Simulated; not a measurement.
Consider CH4ClInO.

Input file:

```
crystal:
  periodic: [false, false, false]
  atoms:
    - {symbol: In, position_ang: [-0.041587, 0.851028, 0.838365]}
    - {symbol: O, position_ang: [-0.263667, -1.378584, 0.452308]}
    - {symbol: C, position_ang: [0.511972, 0.467316, -1.149472]}
    - {symbol: H, position_ang: [0.038862, -0.933385, -0.514572]}
    - {symbol: Cl, position_ang: [-0.736294, 1.178252, 3.016538]}
    - {symbol: H, position_ang: [-0.935890, -2.064020, 0.429507]}
    - {symbol: H, position_ang: [-0.125083, 1.095995, -1.783666]}
    - {symbol: H, position_ang: [1.551686, 0.783298, -1.289006]}
basis:
  gaussian: {orbitals: def2-TZVPP}
hamiltonian: {xc: pbe0, dispersion: d4}
output: {orbitals: {seedname: orbitals}}
```

Run with:

```sh
dft run in.yaml --threads 4 --pin off --events-out ev --progress --plain --max-ram 9574MiB
```

A transition-state structure; geometry: PBE0-D4/def2-TZVP; core potentials replace the inner electrons of In.

All numbers below come from RKS PBE0-D4/def2-TZVPP.

Question: Predict the electron density and electron localisation function between the atoms.

Answer: C–In (2.10 Å): ρ is about 0.73 e/Å³ halfway; the ELF peaks at about 0.80 in the valence shell of C, 0.7 Å from its nucleus, and is about 0.35 at the midpoint.
In–O (2.27 Å): ρ is about 0.38 e/Å³ halfway; the ELF peaks at about 0.90 in the valence shell of O, 0.6 Å from its nucleus, and drops to about 0.10 between the two atoms.
In–Cl (2.31 Å): ρ is about 0.61 e/Å³ halfway; the ELF peaks at about 0.85 in the valence shell of Cl, 0.8 Å from its nucleus, and drops to about 0.20 between the two atoms.

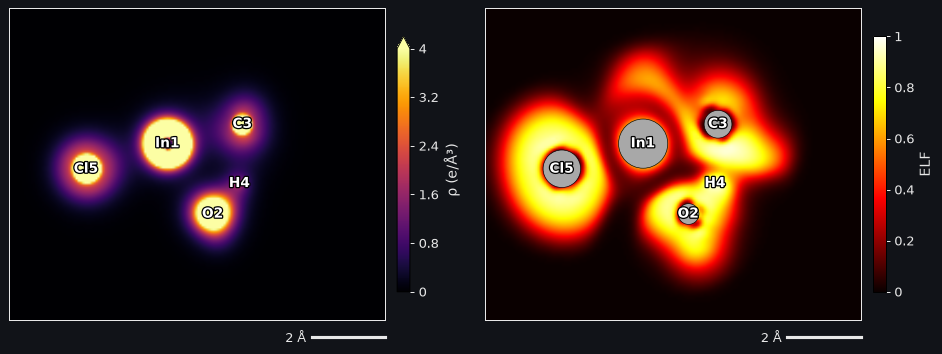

Computed electron density and electron localisation function on the plane of atoms O2, In1 and C3, in this order. Grey discs cover the atomic cores in the ELF map. 

Run time: a run of the PBE0-D4/def2-TZVPP calculation behind this (8 atoms in its input) took 2.7 s (wall time) on 4 threads of Arm Neoverse V1. The host was shared with other jobs. The program was a development build.
